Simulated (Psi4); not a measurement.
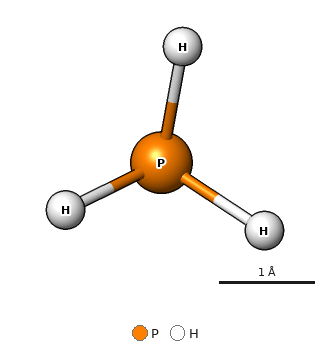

*The structure as given in the input (ball-and-stick view, seen on its broad side).*

PH3: geometry relaxation (part 1 of 3)

The run: geometry relaxation of PH3. Method and program: M06-2X/6-311G**, RKS (Psi4 1.11).

The geometry comes from this level: UFF from SMILES.

### Input file (run.py)
```python
import psi4
from rdkit import Chem
from rdkit.Chem import AllChem

psi4.set_memory(1600000000)
psi4.set_num_threads(1)
psi4.set_output_file('h3p.out', False)

rd = Chem.AddHs(Chem.MolFromSmiles('P'))
AllChem.EmbedMolecule(rd, randomSeed=163)
AllChem.UFFOptimizeMolecule(rd, maxIters=2000)
atoms = '\n'.join(Chem.MolToXYZBlock(rd).splitlines()[2:])
geom = psi4.geometry('0 1\n' + atoms + '\nsymmetry c1')

psi4.set_options({
    'reference': 'rks',
    'geom_maxiter': 60,
})

E = psi4.optimize('m06-2x/6-311G**')
print('E =', round(E, 9))
print(geom.to_string(dtype='xyz', units='Angstrom'))
```

Launched with:
```bash
python run.py
```

### What the program printed
```
Psi4 1.11 release

gradient() will perform analytic gradient computation.

   => Loading Basis Set <=

    Name: 6-311G**
    Role: ORBITAL
    Keyword: BASIS

         ---------------------------------------------------------
                                   SCF
                              RKS Reference
                        1 Threads,   1525 MiB Core
         ---------------------------------------------------------

  ==> Geometry <==

    Molecular point group: c1
    Full point group: C1

    Geometry (in Angstrom), charge = 0, multiplicity = 1:

       Center              X                  Y                   Z               Mass
    ------------   -----------------  -----------------  -----------------  -----------------
         P            0.001976475858     0.003087841478     0.069376517064    30.973761998420
         H           -0.090014524142     1.190101841478    -0.763114482936     1.007825032230
         H           -1.043961524142    -0.701545158522    -0.651739482936     1.007825032230
         H            1.073232475858    -0.583456158522    -0.717313482936     1.007825032230

  Running in c1 symmetry.

  Rotational constants: A =      4.26886  B =      4.26885  C =      3.71643 [cm^-1]
  Rotational constants: A = 127977.07765  B = 127976.92363  C = 111415.87955 [MHz]
  Nuclear repulsion =   17.139876630199971

  Charge       = 0
  Multiplicity = 1
  Electrons    = 18
  Nalpha       = 9
  Nbeta        = 9

  ==> Algorithm <==

  SCF Algorithm Type is DF.
  DIIS enabled.
  MOM disabled.
  Fractional occupation disabled.
  Guess Type is SAD.
  Energy threshold   = 1.00e-08
  Density threshold  = 1.00e-08
  Integral threshold = 1.00e-12

  ==> Primary Basis <==

  Basis Set: 6-311G**
    Blend: 6-311G**
    Number of shells: 24
    Number of basis functions: 44
    Number of Cartesian functions: 45
    Spherical Harmonics?: true
    Max angular momentum: 2

  ==> DFT Potential <==

   => LibXC <=

    Version 7.1.2

   => Composite Functional: M06-2X <=

    Deriv               =              1
    GGA                 =           TRUE
    Meta                =           TRUE

    Exchange Hybrid     =           TRUE
    MP2 Hybrid          =          FALSE

   => Exchange Functionals <=

    1.0000   XC_HYB_MGGA_X_M06_2X

   => Exact (HF) Exchange <=

    0.5400               HF

   => Correlation Functionals <=

    1.0000   XC_MGGA_C_M06_2X

   => LibXC Density Thresholds  <==

    XC_MGGA_C_M06_2X:  1.00E-12
    XC_HYB_MGGA_X_M06_2X:  1.00E-15

   => Molecular Quadrature <=

    Radial Scheme          =       TREUTLER
    Pruning Scheme         =           NONE
    Nuclear Scheme         =       TREUTLER

    Blocking Scheme        =         OCTREE
    BS radius alpha        =              1
    Pruning alpha          =              1
    Radial Points          =             75
    Spherical Points       =            302
    Total Points           =          87949
    Total Blocks           =            706
    Max Points             =            255
    Max Functions          =             44
    Weights Tolerance      =       1.00E-15

   => Loading Basis Set <=

    Name: (6-311G** AUX)
    Role: JKFIT
    Keyword: DF_BASIS_SCF

  ==> Integral Setup <==

  DFHelper Memory: AOs need 0.004 GiB; user supplied 0.874 GiB.
  SCF_SUBTYPE=INCORE selected. In-core MEM_DF algorithm will be used.
  Using in-core AOs.

  ==> MemDFJK: Density-Fitted J/K Matrices <==

    J tasked:                   Yes
    K tasked:                   Yes
    wK tasked:                   No
    Memory [MiB]:               894
    Algorithm:                 Core
    Schwarz Cutoff:           1E-12
    Mask sparsity (%):       0.0000
    Fitting Condition:        1E-10

   => Auxiliary Basis Set <=

  Basis Set: (6-311G** AUX)
    Blend: CC-PVTZ-JKFIT
    Number of shells: 67
    Number of basis functions: 211
    Number of Cartesian functions: 250
    Spherical Harmonics?: true
    Max angular momentum: 4

  Cached 100.0% of DFT collocation blocks in 0.244 [GiB].

  Minimum eigenvalue in the overlap matrix is 1.8785548432E-02.
  Reciprocal condition number of the overlap matrix is 3.9514980320E-03.
    Using symmetric orthogonalization.

  ==> Pre-Iterations <==

  SCF Guess: Superposition of Atomic Densities via on-the-fly atomic UHF (no occupation information).

   -------------------------
    Irrep   Nso     Nmo
   -------------------------
     A         44      44
   -------------------------
    Total      44      44
   -------------------------

  ==> Iterations <==

                           Total Energy        Delta E     RMS |[F,P]|

   @DF-RKS iter SAD:  -342.77431253586593   -3.42774e+02   0.00000e+00
   @DF-RKS iter   1:  -343.07749828216777   -3.03186e-01   7.98307e-03 ADIIS/DIIS
   @DF-RKS iter   2:  -343.10061750194507   -2.31192e-02   4.73162e-03 ADIIS/DIIS
   @DF-RKS iter   3:  -343.11467622303485   -1.40587e-02   2.07163e-04 ADIIS/DIIS
   @DF-RKS iter   4:  -343.11473919169975   -6.29687e-05   5.35256e-05 DIIS
   @DF-RKS iter   5:  -343.11474283656702   -3.64487e-06   3.79359e-06 DIIS
   @DF-RKS iter   6:  -343.11474287613242   -3.95654e-08   7.63386e-07 DIIS
   @DF-RKS iter   7:  -343.11474287728009   -1.14767e-09   1.43215e-07 DIIS
   @DF-RKS iter   8:  -343.11474287734643   -6.63363e-11   3.18656e-08 DIIS
   @DF-RKS iter   9:  -343.11474287734984   -3.41061e-12   1.97858e-09 DIIS
  Energy and wave function converged.

  ==> Post-Iterations <==

   Electrons on quadrature grid:
      Ntotal   =   17.9999934864 ; deviation = -6.514e-06

    Orbital Energies [Eh]
    ---------------------

    Doubly Occupied:

       1A    -78.024191     2A     -6.849866     3A     -4.965422
       4A     -4.965421     5A     -4.963022     6A     -0.721164
       7A     -0.439049     8A     -0.439024     9A     -0.327366

    Virtual:

      10A      0.053643    11A      0.053661    12A      0.069317
      13A      0.187700    14A      0.187714    15A      0.198130
      16A      0.374565    17A      0.374582    18A      0.412542
      19A      0.612319    20A      0.648442    21A      0.648632
      22A      0.696608    23A      0.924585    24A      0.924656
      25A      1.351954    26A      1.353385    27A      1.353464
      28A      1.406620    29A      1.480936    30A      1.481228
      31A      1.668117    32A      1.668201    33A      1.733089
      34A      1.883142    35A      2.091303    36A      2.091597
      37A      2.555700    38A      2.555829    39A      2.605338
      40A      7.100005    41A     13.984488    42A     13.991148
      43A     13.991177    44A    163.382394

    Final Occupation by Irrep:
              A
    DOCC [     9 ]
    NA   [     9 ]
    NB   [     9 ]

  @DF-RKS Final Energy:  -343.11474287734984

   => Energetics <=

    Nuclear Repulsion Energy =             17.1398766301999714
    One-Electron Energy =                -507.8065576778479908
    Two-Electron Energy =                 159.0696490514077368
    DFT Exchange-Correlation Energy =     -11.5177108811095845
    Empirical Dispersion Energy =           0.0000000000000000
    VV10 Nonlocal Energy =                  0.0000000000000000
    Total Energy =                       -343.1147428773498405

Computation Completed

Properties will be evaluated at   0.000000,   0.000000,   0.000000 [a0]

Properties computed using the SCF density matrix

 Multipole Moments:

 ------------------------------------------------------------------------------------
     Multipole            Electronic (a.u.)      Nuclear  (a.u.)        Total (a.u.)
 ------------------------------------------------------------------------------------

 L = 1.  Multiply by 2.5417464519 to convert [e a0] to [Debye]
 Dipole X            :          0.0497890           -0.0587637           -0.0089748
 Dipole Y            :          0.0779260           -0.0918064           -0.0138804
 Dipole Z            :          1.7485328           -2.0626733           -0.3141405
 Magnitude           :                                                    0.3145750

 ------------------------------------------------------------------------------------

	total time  =          2 seconds =       0.03 minutes

         ------------------------------------------------------------
                                   SCF GRAD
         ------------------------------------------------------------

  ==> Geometry <==

    Molecular point group: c1
    Full point group: C1

    Geometry (in Angstrom), charge = 0, multiplicity = 1:

       Center              X                  Y                   Z               Mass
    ------------   -----------------  -----------------  -----------------  -----------------
         P            0.001976475858     0.003087841478     0.069376517064    30.973761998420
         H           -0.090014524142     1.190101841478    -0.763114482936     1.007825032230
         H           -1.043961524142    -0.701545158522    -0.651739482936     1.007825032230
         H            1.073232475858    -0.583456158522    -0.717313482936     1.007825032230

  Nuclear repulsion =   17.139876630199971

  ==> Basis Set <==

  Basis Set: 6-311G**
    Blend: 6-311G**
    Number of shells: 24
    Number of basis functions: 44
    Number of Cartesian functions: 45
    Spherical Harmonics?: true
    Max angular momentum: 2

  ==> DFJKGrad: Density-Fitted SCF Gradients <==

    Gradient:                    1
    J tasked:                  Yes
    K tasked:                  Yes
    wK tasked:                  No
    Integrals threads:           1
    Memory [MiB]:             1144
    Schwarz Cutoff:          1E-12
    Fitting Condition:       1E-10

   => Auxiliary Basis Set <=

  Basis Set: (6-311G** AUX)
    Blend: CC-PVTZ-JKFIT
    Number of shells: 67
    Number of basis functions: 211
    Number of Cartesian functions: 250
    Spherical Harmonics?: true
    Max angular momentum: 4

   => Molecular Quadrature <=

    Radial Scheme          =       TREUTLER
    Pruning Scheme         =           NONE
    Nuclear Scheme         =       TREUTLER

    Blocking Scheme        =         OCTREE
    BS radius alpha        =              1
    Pruning alpha          =              1
    Radial Points          =             75
    Spherical Points       =            302
    Total Points           =          87949
    Total Blocks           =            706
    Max Points             =            255
    Max Functions          =             44
    Weights Tolerance      =       1.00E-15

  -Total Gradient:
     Atom            X                  Y                   Z
    ------   -----------------  -----------------  -----------------
       1        0.000623970852     0.000956710649     0.021043589703
       2       -0.000802778407     0.012283451188    -0.007516454025
       3       -0.010755983131    -0.007197298822    -0.006353773704
       4        0.011045605381    -0.005920782894    -0.007129832093

	total time  =          0 seconds =       0.00 minutes

    			-----------------------------------------

    			 OPTKING 3.0: for geometry optimizations

    			        with contributions from

    			-----------------------------------------

	                            ===> Fragment 1 <==

	 Z (Atomic Numbers)          Masses                          Geom
	      15.000000            30.973762          0.00373500  0.00583517  0.13110262
	       1.000000             1.007825         -0.17010280  2.24896654 -1.44207738
	       1.000000             1.007825         -1.97280137 -1.32572821 -1.23160913
	       1.000000             1.007825          2.02811545 -1.10257235 -1.35552603

	 - Coordinate -           - BOHR/RAD -       - ANG/DEG -
	 R(1,2)           =         2.745315           1.452758
	 R(1,3)           =         2.745312           1.452757
	 R(1,4)           =         2.745314           1.452758
	 B(2,1,3)         =         1.637118          93.799958
	 B(2,1,4)         =         1.637118          93.799948
	 B(3,1,4)         =         1.637120          93.800083
	 O(2,1,3,4)       =        -1.473650         -84.433930
	 O(3,1,2,4)       =         1.473648          84.433838
	 O(4,1,2,3)       =        -1.473649         -84.433844

	        --- Internal Coordinate Step in ANG or DEG, aJ/ANG or AJ/DEG ---
	-------------------------------------------------------------------------------
	           Coordinate      Previous         Force          Change          New
	           ----------      --------        ------          ------        ------
	               R(1,2)       1.45276       -0.11853       -0.03916       1.41360
	               R(1,3)       1.45276       -0.11897       -0.03930       1.41346
	               R(1,4)       1.45276       -0.11842       -0.03912       1.41364
	             B(2,1,3)      93.79996       -0.00005       -0.17511      93.62485
	             B(2,1,4)      93.79995       -0.00003       -0.11842      93.68153
	             B(3,1,4)      93.80008       -0.00004       -0.15643      93.64365
	           O(2,1,3,4)     -84.43393       -0.00006       -0.22299     -84.65692
	           O(3,1,2,4)      84.43384        0.00007        0.24907      84.68290
	           O(4,1,2,3)     -84.43384       -0.00006       -0.21032     -84.64416
	-------------------------------------------------------------------------------

	                                 ==> Convergence Check <==

	Measures of convergence in internal coordinates in au.

	Criteria marked as inactive (o), active & met (*), and active & unmet ( ).

	----------------------------------------------------------------------------------------------~
	   Step    Total Energy     Delta E     Max Force     RMS Force      Max Disp      RMS Disp   ~
	----------------------------------------------------------------------------------------------~
	  Convergence Criteria     1.00e-06 *    3.00e-04 *             o    1.20e-03 *             o~
	----------------------------------------------------------------------------------------------~
	     1    -343.11474288   -3.43e+02      1.44e-02      8.33e-03 o    7.43e-02      4.28e-02 o  ~
	----------------------------------------------------------------------------------------------

Next Geometry in Ang
	Fragment 1 (Ang)

	    P   0.0017226357   0.0024921013   0.0552987236
	    H  -0.0883310742   1.1559413154  -0.7569285798
	    H  -1.0148076179  -0.6821887519  -0.6487873435
	    H   1.0426489599  -0.5680562989  -0.7123737320

    Structure for next step:
    Molecular point group: c1
    Full point group: C1

    Geometry (in Angstrom), charge = 0, multiplicity = 1:

    P            0.001946376177     0.003017200223     0.067707210517
    H           -0.088107333730     1.156466414325    -0.744520092970
    H           -1.014583877406    -0.681663652944    -0.636378856668
    H            1.042872700436    -0.567531199966    -0.699965245108

gradient() will perform analytic gradient computation.

  ==> Geometry <==

    Molecular point group: c1
    Full point group: C1

    Geometry (in Angstrom), charge = 0, multiplicity = 1:

       Center              X                  Y                   Z               Mass
    ------------   -----------------  -----------------  -----------------  -----------------
         P            0.001946376177     0.003017200223     0.067707210517    30.973761998420
         H           -0.088107333730     1.156466414325    -0.744520092970     1.007825032230
         H           -1.014583877406    -0.681663652944    -0.636378856668     1.007825032230
         H            1.042872700436    -0.567531199966    -0.699965245108     1.007825032230

  Running in c1 symmetry.

  Rotational constants: A =      4.50525  B =      4.50203  C =      3.93501 [cm^-1]
  Rotational constants: A = 135063.93229  B = 134967.54038  C = 117968.68263 [MHz]
  Nuclear repulsion =   17.616035814774694

  Charge       = 0
  Multiplicity = 1
  Electrons    = 18
  Nalpha       = 9
  Nbeta        = 9

  ==> Algorithm <==

  SCF Algorithm Type is DF.
  DIIS enabled.
  MOM disabled.
  Fractional occupation disabled.
  Guess Type is READ.
  Energy threshold   = 1.00e-08
  Density threshold  = 1.00e-08
  Integral threshold = 1.00e-12

   => Molecular Quadrature <=

    Radial Scheme          =       TREUTLER
    Pruning Scheme         =           NONE
    Nuclear Scheme         =       TREUTLER

    Blocking Scheme        =         OCTREE
    BS radius alpha        =              1
    Pruning alpha          =              1
    Radial Points          =             75
    Spherical Points       =            302
    Total Points           =          87892
    Total Blocks           =            710
    Max Points             =            256
    Max Functions          =             44
    Weights Tolerance      =       1.00E-15

   => Loading Basis Set <=

    Name: 6-311G**
    Role: ORBITAL
    Keyword: BASIS

  Reading orbitals from file scr/h3p.default.6133.180.npy, no projection.

   => Auxiliary Basis Set <=

  Basis Set: (6-311G** AUX)
    Blend: CC-PVTZ-JKFIT
    Number of shells: 67
    Number of basis functions: 211
    Number of Cartesian functions: 250
    Spherical Harmonics?: true
    Max angular momentum: 4

  Cached 100.0% of DFT collocation blocks in 0.244 [GiB].

  Minimum eigenvalue in the overlap matrix is 1.7478634862E-02.
  Reciprocal condition number of the overlap matrix is 3.5970622045E-03.
    Using symmetric orthogonalization.

  ==> Pre-Iterations <==

  SCF Guess: Orbitals guess was supplied from a previous computation.

   -------------------------------------------------------
    Irrep   Nso     Nmo     Nalpha   Nbeta   Ndocc  Nsocc
   -------------------------------------------------------
     A         44      44       9       9       9       0
   -------------------------------------------------------
    Total      44      44       9       9       9       0
   -------------------------------------------------------
```

The Psi4 run behind this (4 atoms in its input) took 5.7 s on one thread of AMD EPYC 9R45 (Zen 5). The host was shared with other jobs, which can slow a run.
